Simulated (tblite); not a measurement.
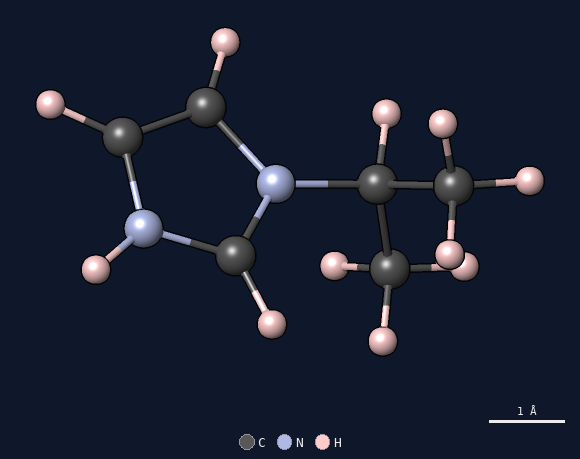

C6H11N2 (charge +1), before the relaxation. A ball-and-stick model, seen at a tilt.

Theory: tblite 0.8.0, GFN2-xTB geometry optimisation, gas phase.

```xyz
19

C    -1.3922    1.4262    0.5585
C    -0.9866   -0.0315    0.4943
C    -1.8386   -0.8336   -0.4646
N     0.4461   -0.1503    0.1417
C     1.4338   -0.7205    0.9613
C     2.6026   -0.6352    0.2555
N     2.3040   -0.0273   -0.9416
C     1.0065    0.2614   -0.9979
H    -0.7602    1.9806    1.2587
H    -1.3149    1.9072   -0.4167
H    -2.4424    1.5240    0.8898
H    -1.1132   -0.4693    1.5072
H    -1.5344   -1.8759   -0.4881
H    -1.7698   -0.4338   -1.4884
H    -2.9031   -0.7924   -0.1646
H     1.1677   -1.1059    1.9351
H     3.6259   -0.9215    0.4572
H     2.9678    0.1695   -1.6794
H     0.4911    0.7376   -1.8256
```

Question: What does the optimiser find from here?

Answer: After 32 geometry steps the energy has fallen by 11.4 kJ/mol. H17 moves most after the best rigid fit: 0.091 Å. By element the largest moves are H 0.091 Å, C 0.046 Å, N 0.020 Å. Some distances before and after: N4–C5 1.404 → 1.362 Å, C1–H11 1.106 → 1.086 Å, C2–N4 1.480 → 1.462 Å, C6–N7 1.375 → 1.360 Å. Bond angles that change, for instance: N7–C6–H17 119.0° → 123.1°, C5–C6–H17 134.1° → 130.3°, N4–C5–H16 119.8° → 122.6°. The run took 0.19 s on 1 thread of Arm Neoverse V1, with other jobs on the host.

Final geometry:

```xyz
19

C    -1.3804    1.4365    0.5513
C    -0.9830   -0.0356    0.5077
C    -1.8296   -0.8331   -0.4794
N     0.4301   -0.1548    0.1530
C     1.4033   -0.7023    0.9327
C     2.5765   -0.6217    0.2457
N     2.2899   -0.0245   -0.9423
C     0.9878    0.2503   -0.9804
H    -0.7353    1.9936    1.2264
H    -1.3334    1.8888   -0.4355
H    -2.4008    1.5228    0.9124
H    -1.0859   -0.4688    1.5069
H    -1.5009   -1.8684   -0.5252
H    -1.7842   -0.4037   -1.4765
H    -2.8659   -0.8224   -0.1558
H     1.2051   -1.1057    1.9048
H     3.5617   -0.9398    0.5183
H     2.9580    0.1771   -1.6741
H     0.4772    0.7209   -1.7976
```

After the run, drawn alike:

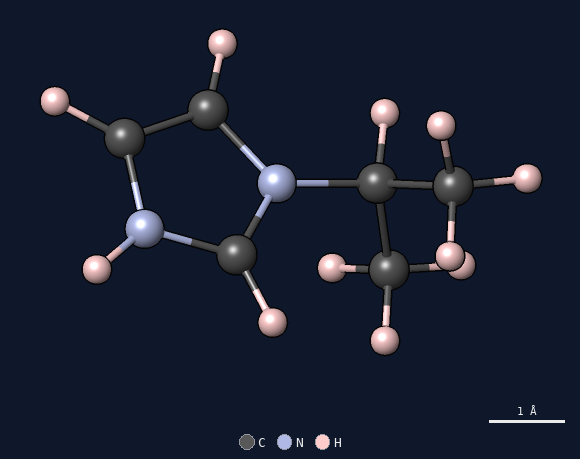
